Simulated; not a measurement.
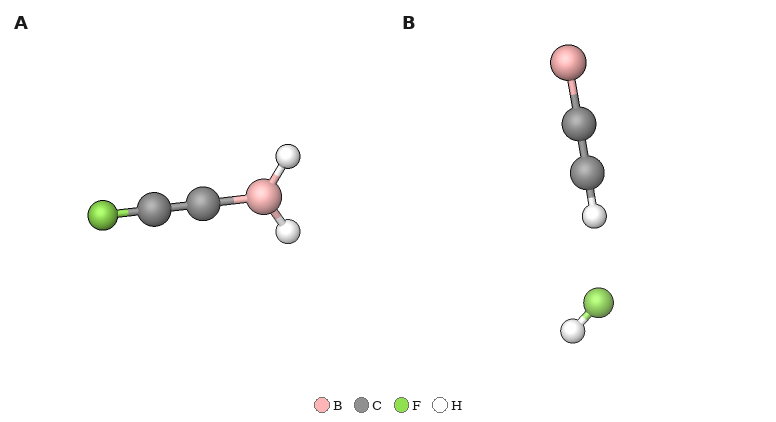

2 stationary structures of one formula. Geometries: PBE0-D4/def2-TZVP. Electronic energies: RHF-CCSD(T) (frozen core)/def2-TZVPP, without zero-point energy. No frequency run is at hand to confirm each as a minimum.

Rank them by energy, lowest first.

A is lowest; B lies 168.0 kJ/mol above it.

Of two timed runs behind this (CCSD(T)/def2-TZVPP; inputs of 6 atoms), the shorter needed 18 s of wall time and the longer 20 s, on 2 threads of Arm Neoverse V1. The hosts were shared with other jobs. The program was a development build.
